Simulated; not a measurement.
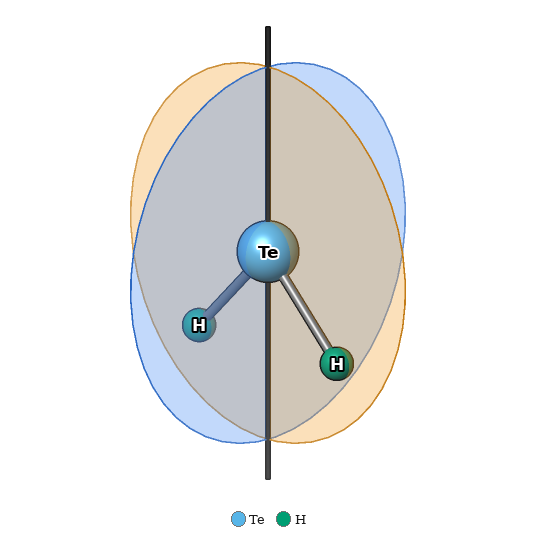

All proper rotation axes (lines) and mirror planes (discs) of the structure are drawn in. Atoms fade into the background with distance from the viewer. Computed geometry: PBE0-D4/def2-TZVP optimisation. No frequency run is at hand to confirm it as a minimum.

Q: What is the order of each axis, and which point group results?

A: It has 1 C2 axis and 2 mirror planes. Point group C2v. The group has 4 operations. The geometry is achiral, and symmetry allows a dipole moment.

Time and hardware: the PBE0-D4/def2-TZVP relaxation behind this (3 atoms in its input) took 1.3 s of wall time on 4 threads of Arm Neoverse V1. The host was shared, so the time is rough. The program was a development build.
